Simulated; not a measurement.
F3H2NSi

Input

```
crystal:
  periodic: [false, false, false]
  atoms:
    - { symbol: Si, position_ang: [0.0, 0.0, 0.0] }
    - { symbol: "N", position_ang: [0.0, 0.0, 1.82] }
    - { symbol: H, position_ang: [-0.877, -0.2713, 2.35] }
    - { symbol: H, position_ang: [0.877, 0.2713, 2.35] }
    - { symbol: F, position_ang: [1.4994, 0.0, -0.5295] }
    - { symbol: F, position_ang: [-0.7489, 1.2974, -0.5295] }
    - { symbol: F, position_ang: [-0.7489, -1.2974, -0.5295] }
basis:
  gaussian: { orbitals: def2-SVP }
hamiltonian:
  xc: pbe0
  dispersion: d4
relax:
  f_tol: 0.02
  max_steps: 40
output:
  orbitals: {}
```

Command:

```sh
dft run input.yaml --threads 2 --pin off --max-ram 3072MiB --backend cpu --events-out ev --progress --plain --runs-dir out
```

The fields are those of the relaxed geometry.

All numbers below come from RKS PBE0-D4/def2-SVP.

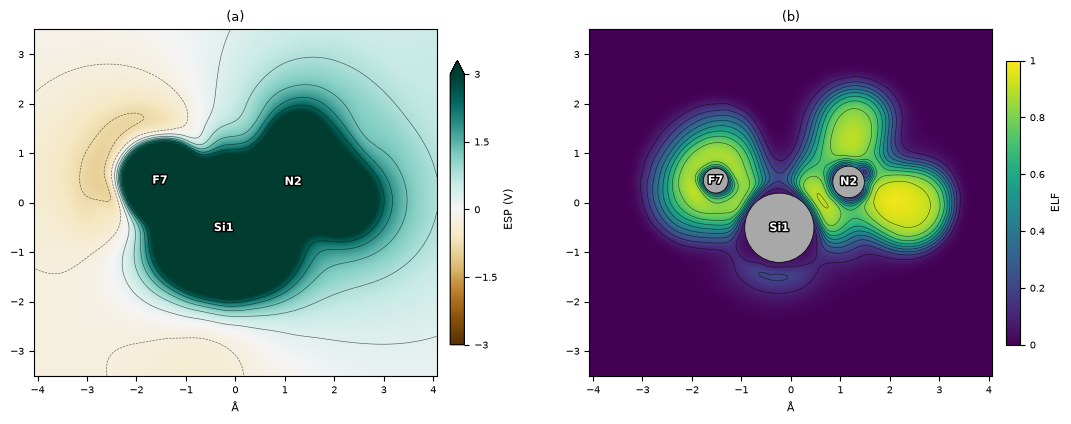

Figure 1. (a) molecular electrostatic potential; (b) ELF on the plane of atoms N2, Si1 and F7. Grey discs cover the atomic cores in the ELF map.

### Read the bonding off the picture.

The section cuts through Si, N and F sites. Si–F (1.60 Å): the ELF peaks at about 0.85 in the valence shell of F, 0.6 Å from its nucleus, and is about 0.45 at the midpoint. Si–N (1.68 Å): the ELF peaks at about 0.90 between the atoms: a shared but strongly polarised pair. The ELF also peaks beside F7, away from the bonds: lone-pair regions. In this plane, outside the dense part of the molecule, the potential is most negative (−1.0 V) near F5 and F7.

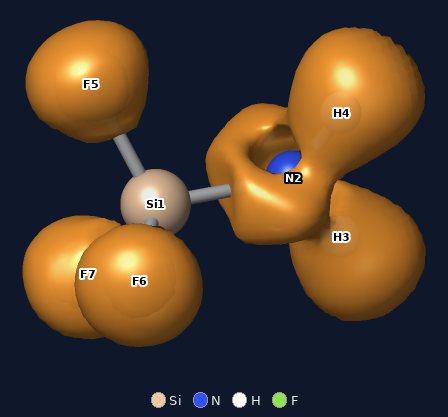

Figure 2. Isosurface of the electron localisation function at 0.8 (orange), seen at a tilt. Core shells and regions of very low density are left out.

### What do the ELF domains correspond to?

At this value the surface marks out three regions wrapped around F (its lone pairs, merged into a ring or cap) and one joined region spread over several atoms (H, N), in which their bonds and any lone pairs are merged.

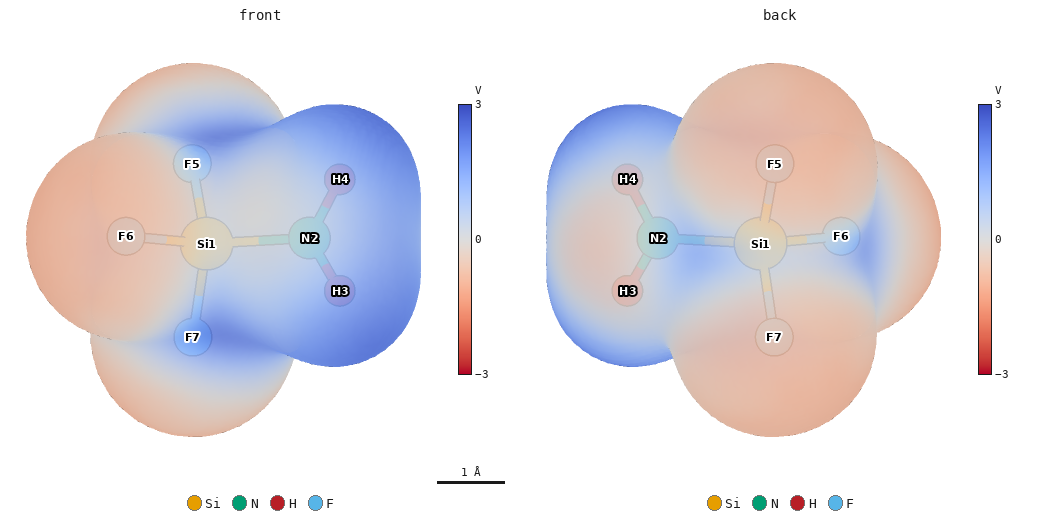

Figure 3. The molecular electrostatic potential painted on the density surface at 0.002 e/bohr³, seen from the front and from behind; the colour scale runs from red (negative) to blue (positive).

### Where is the surface potential most negative and most positive?

The most negative region (about −1.0 V) lies over F6, the most positive (about +2.3 V) over H3 and H4.

Run time: the PBE0-D4/def2-SVP relaxation behind this (7 atoms in its input) needed 21 s of wall time on 2 threads of Arm Neoverse V2, with a peak memory of 0.16 GiB. The host was shared, so the time is rough. The program was a development build.
